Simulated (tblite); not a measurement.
**Run report: BNH₂, geometry relaxation**

- system: BNH₂, multiplicity 3, SMILES B[N]
- method: GFN2-xTB geometry optimisation, gas phase (tblite 0.8.0)

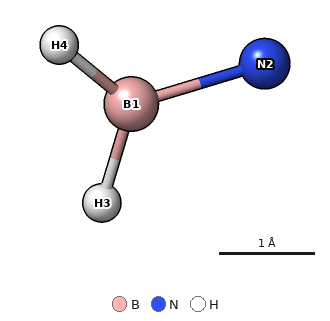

Fig. 1: The structure as given in the input (ball-and-stick view, seen at a tilt; atoms are numbered from 1 in the order of the input).

### Results in brief

- outcome: converged
- total energy: −136.1052 eV
- hardware: 1 CPU thread, shared host
- peak memory: 0.19 GiB

### Input file
```
{"job": {"kind": "relax", "xc": "GFN2-xTB", "basis": "xTB"}, "charge": 0, "multiplicity": 3}
B     -0.080200    -0.027400    -0.199700
N      1.381300    -0.085700    -0.556000
H     -0.631500     0.938900    -0.610600
H     -0.649100    -0.816200     0.448800
```

The first line tells a small driver script what to run in tblite; the rest is the geometry in Å.

Launched with:
```bash
OMP_NUM_THREADS=1 python <driver script> task.json out
```

### What the program printed
```
step      E/eV     max force
  0    -135.54983    4.401
  1    -135.96181    2.684
  2    -135.88082    5.828
  3    -136.06142    1.176
  4    -136.07862    0.567
  5    -136.08930    0.463
  6    -136.09322    0.361
  7    -136.10068    0.256
  8    -136.10308    0.194
  9    -136.10495    0.110
 10    -136.10516    0.027
 11    -136.10519    0.014
 12    -136.10520    0.017
 13    -136.10522    0.023
 14    -136.10523    0.014
 15    -136.10524    0.003
```

### Trajectory as extended XYZ (Å, eV, eV/Å), 16 frames, from step=0 to step=15
```
4
Properties=species:S:1:pos:R:3:forces:R:3 step=0 energy=-135.54983
B    -0.0802   -0.0274   -0.1997    3.8390   0.3150  -1.1340
N     1.3813   -0.0857   -0.5560   -4.2570   0.0070   1.1180
H    -0.6315    0.9389   -0.6106    0.1540  -0.2360   0.0670
H    -0.6491   -0.8162    0.4488    0.2640  -0.0860  -0.0500
4
Properties=species:S:1:pos:R:3:forces:R:3 step=1 energy=-135.96181
B    -0.0254   -0.0229   -0.2159    1.7850   0.0710  -0.4400
N     1.3205   -0.0856   -0.5400   -2.5870  -0.0560   0.7110
H    -0.6293    0.9355   -0.6096    0.2300  -0.2560   0.0620
H    -0.6453   -0.8174    0.4481    0.5710   0.2420  -0.3340
4
Properties=species:S:1:pos:R:3:forces:R:3 step=2 energy=-135.88082
B     0.0353   -0.0203   -0.2310   -5.6560   0.4280   1.3390
N     1.2342   -0.0874   -0.5163    4.8980  -0.4810  -1.0570
H    -0.6219    0.9272   -0.6076    0.1810  -0.0910  -0.0150
H    -0.6271   -0.8099    0.4376    0.5760   0.1440  -0.2670
4
Properties=species:S:1:pos:R:3:forces:R:3 step=3 energy=-136.06142
B    -0.0119   -0.0192   -0.2196    0.5060   0.0810  -0.1230
N     1.2871   -0.0889   -0.5295   -1.1150  -0.1130   0.3550
H    -0.6237    0.9297   -0.6084    0.1360  -0.0890  -0.0050
H    -0.6310   -0.8121    0.4402    0.4730   0.1210  -0.2260
4
Properties=species:S:1:pos:R:3:forces:R:3 step=4 energy=-136.07862
B    -0.0098   -0.0172   -0.2203    0.0280   0.0990  -0.0150
N     1.2747   -0.0912   -0.5251   -0.5100  -0.1360   0.2070
H    -0.6213    0.9279   -0.6083    0.0850  -0.0090  -0.0360
H    -0.6231   -0.8099    0.4364    0.3980   0.0450  -0.1560
4
Properties=species:S:1:pos:R:3:forces:R:3 step=5 energy=-136.08930
B    -0.0120   -0.0128   -0.2203   -0.4390   0.1250   0.0800
N     1.2580   -0.0965   -0.5179    0.2050  -0.1540   0.0260
H    -0.6176    0.9266   -0.6093   -0.0060   0.1240  -0.0840
H    -0.6079   -0.8078    0.4301    0.2400  -0.0950  -0.0220
4
Properties=species:S:1:pos:R:3:forces:R:3 step=6 energy=-136.09322
B    -0.0166   -0.0097   -0.2198   -0.3390   0.1130   0.0510
N     1.2536   -0.1003   -0.5148    0.2200  -0.1350   0.0130
H    -0.6166    0.9282   -0.6108   -0.0410   0.1670  -0.0980
H    -0.5999   -0.8086    0.4280    0.1610  -0.1450   0.0330
4
Properties=species:S:1:pos:R:3:forces:R:3 step=7 energy=-136.10068
B    -0.0307    0.0002   -0.2186    0.0850   0.0420  -0.0460
N     1.2446   -0.1123   -0.5061    0.0280  -0.0520   0.0220
H    -0.6159    0.9368   -0.6173   -0.0960   0.2140  -0.1030
H    -0.5776   -0.8152    0.4246   -0.0170  -0.2040   0.1260
4
Properties=species:S:1:pos:R:3:forces:R:3 step=8 energy=-136.10308
B    -0.0351    0.0046   -0.2187    0.1620   0.0050  -0.0530
N     1.2417   -0.1177   -0.5024   -0.0440  -0.0130   0.0220
H    -0.6170    0.9435   -0.6215   -0.0750   0.1630  -0.0750
H    -0.5691   -0.8209    0.4252   -0.0430  -0.1550   0.1070
4
Properties=species:S:1:pos:R:3:forces:R:3 step=9 energy=-136.10495
B    -0.0375    0.0087   -0.2194    0.1040  -0.0230  -0.0270
N     1.2392   -0.1230   -0.4988   -0.0610   0.0200   0.0090
H    -0.6194    0.9527   -0.6267   -0.0130   0.0470  -0.0200
H    -0.5618   -0.8288    0.4276   -0.0310  -0.0440   0.0390
4
Properties=species:S:1:pos:R:3:forces:R:3 step=10 energy=-136.10516
B    -0.0364    0.0084   -0.2198    0.0220  -0.0130  -0.0090
N     1.2393   -0.1228   -0.4989   -0.0230   0.0150   0.0010
H    -0.6200    0.9542   -0.6274    0.0100   0.0090  -0.0050
H    -0.5625   -0.8302    0.4287   -0.0090  -0.0110   0.0130
4
Properties=species:S:1:pos:R:3:forces:R:3 step=11 energy=-136.10519
B    -0.0358    0.0079   -0.2199   -0.0090  -0.0070  -0.0020
N     1.2395   -0.1222   -0.4992   -0.0050   0.0100  -0.0020
H    -0.6199    0.9543   -0.6273    0.0140   0.0010  -0.0020
H    -0.5633   -0.8304    0.4291    0.0000  -0.0040   0.0050
4
Properties=species:S:1:pos:R:3:forces:R:3 step=12 energy=-136.10520
B    -0.0358    0.0076   -0.2200   -0.0160  -0.0050   0.0010
N     1.2394   -0.1219   -0.4993    0.0000   0.0080  -0.0020
H    -0.6196    0.9543   -0.6274    0.0140   0.0000  -0.0010
H    -0.5636   -0.8305    0.4293    0.0020  -0.0020   0.0030
4
Properties=species:S:1:pos:R:3:forces:R:3 step=13 energy=-136.10522
B    -0.0362    0.0068   -0.2202   -0.0220  -0.0010   0.0050
N     1.2390   -0.1208   -0.4996    0.0080   0.0010  -0.0030
H    -0.6184    0.9545   -0.6275    0.0080  -0.0020   0.0000
H    -0.5639   -0.8310    0.4300    0.0050   0.0010  -0.0020
4
Properties=species:S:1:pos:R:3:forces:R:3 step=14 energy=-136.10523
B    -0.0368    0.0065   -0.2203   -0.0130   0.0010   0.0040
N     1.2385   -0.1204   -0.4996    0.0060  -0.0010  -0.0020
H    -0.6176    0.9548   -0.6278    0.0030  -0.0010   0.0000
H    -0.5637   -0.8314    0.4303    0.0040   0.0020  -0.0020
4
Properties=species:S:1:pos:R:3:forces:R:3 step=15 energy=-136.10524
B    -0.0372    0.0065   -0.2203   -0.0020   0.0010   0.0020
N     1.2383   -0.1203   -0.4995    0.0010  -0.0010  -0.0010
H    -0.6173    0.9549   -0.6279    0.0000   0.0000   0.0000
H    -0.5633   -0.8315    0.4304    0.0010   0.0000  -0.0010
```

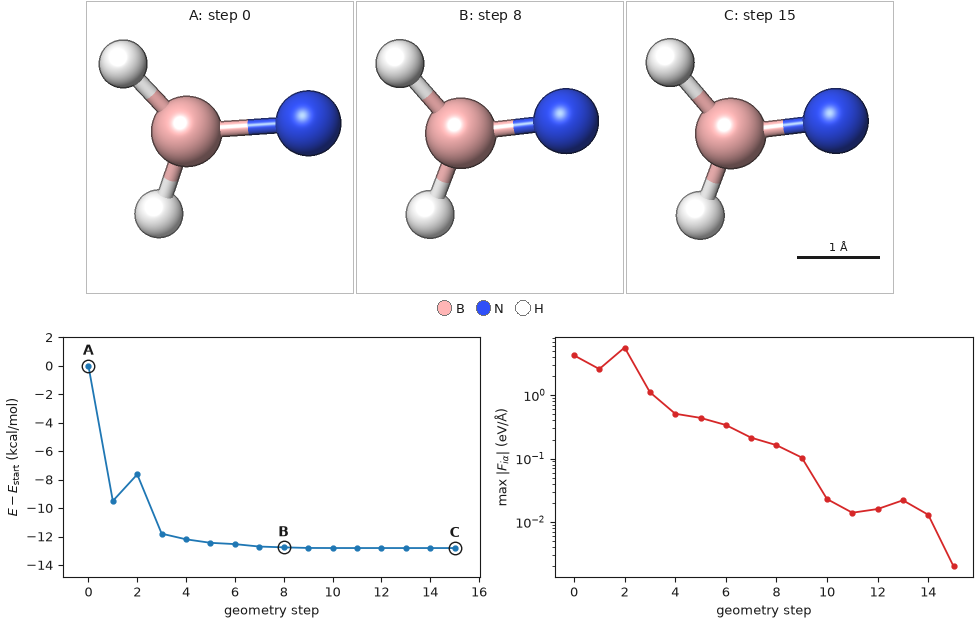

Fig. 2: Frames of the relaxation (ball-and-stick view, seen at a tilt) above the curves, on which the letters mark them (steps are counted from 0).

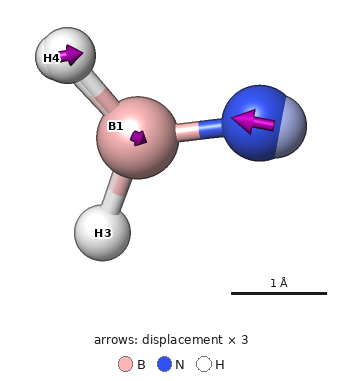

Fig. 3: Start (faint) and end (solid) with the displacements as pink arrows, magnified 3 times (ball-and-stick view, seen at a tilt). The two geometries are laid on each other by the best rigid fit. The atom that moves furthest after the best rigid fit is N2 (0.16 Å). Largest moves by element: N 0.16 Å, H 0.09 Å, B 0.06 Å. Among the contacts that change: B1–N2 1.505 → 1.312 Å, B1–H4 1.169 → 1.184 Å. Among the angles that change: N2–B1–H4 125.3° → 118.7°, N2–B1–H3 113.6° → 118.7°. Over 15 geometry steps the energy falls by 12.8 kcal/mol. Largest force component: 4.3 eV/Å at the start, 0.002 eV/Å at the end. (Atoms are counted from 1 in the order of the input.)

The GFN2-xTB geometry optimisation behind this (4 atoms in its input) took 0.05 s (wall time) on one thread of Arm Neoverse V1. The machine was shared with other jobs.
